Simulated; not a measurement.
## Abstraction of H: SiH2(NH2)2 + C2H2FSi → SiH2(NH)(NH2) + C2H3FSi

Species: SiH2(NH2)2, singlet; C2H2FSi `C#C[SiH]F`, doublet; SiH2(NH)(NH2), doublet; C2H3FSi `C#C[SiH2]F`, singlet. A radical takes H: the energy is the difference in strength between the N–H bond broken and the Si–H bond made.

Shapes, held fixed at every level: PBE0-D4/def2-TZVP. Flexible molecules stand in one conformer, not always the lowest. Programs: an electronic-structure code. The zero-point and thermal change to 298 K, harmonic and unscaled (PBE0-D4/def2-TZVP), is -12.1 kJ/mol.

```json
{"level": "HF/def2-TZVPP", "kind": "Hartree–Fock", "ΔH(298 K) (kJ/mol)": "+25.6", "less CCSD(T)/CBS estimate": "-44.8", "core time (sum over the molecules)": "–"}
{"level": "SPW92/def2-TZVPP", "kind": "LDA", "ΔH(298 K) (kJ/mol)": "+109.1", "less CCSD(T)/CBS estimate": "+38.7", "core time (sum over the molecules)": "17 s"}
{"level": "PBE-D4/def2-TZVPP", "kind": "GGA", "ΔH(298 K) (kJ/mol)": "+84.4", "less CCSD(T)/CBS estimate": "+14.0", "core time (sum over the molecules)": "30 s"}
{"level": "r2SCAN-D4/def2-TZVPP", "kind": "meta-GGA", "ΔH(298 K) (kJ/mol)": "+72.4", "less CCSD(T)/CBS estimate": "+2.0", "core time (sum over the molecules)": "60 s"}
{"level": "B3LYP-D4/def2-TZVPP", "kind": "global hybrid", "ΔH(298 K) (kJ/mol)": "+68.4", "less CCSD(T)/CBS estimate": "-2.0", "core time (sum over the molecules)": "40 s"}
{"level": "BHLYP-D4/def2-TZVPP", "kind": "global hybrid", "ΔH(298 K) (kJ/mol)": "+55.8", "less CCSD(T)/CBS estimate": "-14.6", "core time (sum over the molecules)": "38 s"}
{"level": "r2SCAN0-D4/def2-TZVPP", "kind": "global hybrid", "ΔH(298 K) (kJ/mol)": "+68.9", "less CCSD(T)/CBS estimate": "-1.5", "core time (sum over the molecules)": "59 s"}
{"level": "CCSD(T)/CBS estimate", "kind": "coupled cluster or CI", "ΔH(298 K) (kJ/mol)": "+70.4", "less CCSD(T)/CBS estimate": "0.0", "core time (sum over the molecules)": "11 min"}
```

The highest level, CCSD(T)/CBS estimate, gives ΔH(298 K) = +70.4 kJ/mol; the levels span +25.6 to +109.1. The column of differences is taken from that level and isn't an error. No measured value is set beside it here. Spin contamination: C2H2FSi (⟨S²⟩ up to 0.82). Open shells run unrestricted. The CBS estimate extrapolates MP2 from def2-TZVPP and def2-QZVPP and adds CCSD(T) − MP2 in the triple-zeta set, cores frozen. Core time is wall time times threads, on shared x86 and Arm servers, and rough.

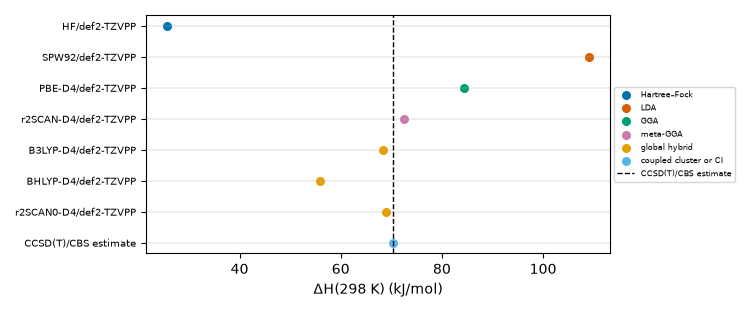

The values of the table, level by level.

Run times: 32 of the runs behind this (inputs of 6 to 9 atoms) took 1.2 s to 4.4 min of wall time each (median 4.8 s), on 2 threads of AMD EPYC 7R13 (where recorded), plus one NVIDIA H100 GPU for 2 of the runs. For example: PBE-D4/def2-TZVPP single point (4 runs), 2.3 to 4.9 s each on 2 threads; B3LYP-D4/def2-TZVPP single point (4 runs), 3.6 to 7.5 s each on 2 threads; r2SCAN-D4/def2-TZVPP single point (4 runs), 3.9 to 12 s each on 2 threads; PBE0-D4/def2-TZVP vibrational analysis (4 runs), 53 s to 4.4 min each on 2 threads. Each time covers all that its run computed. Some hosts and some GPUs were shared, so the times are rough. The program was a development build.
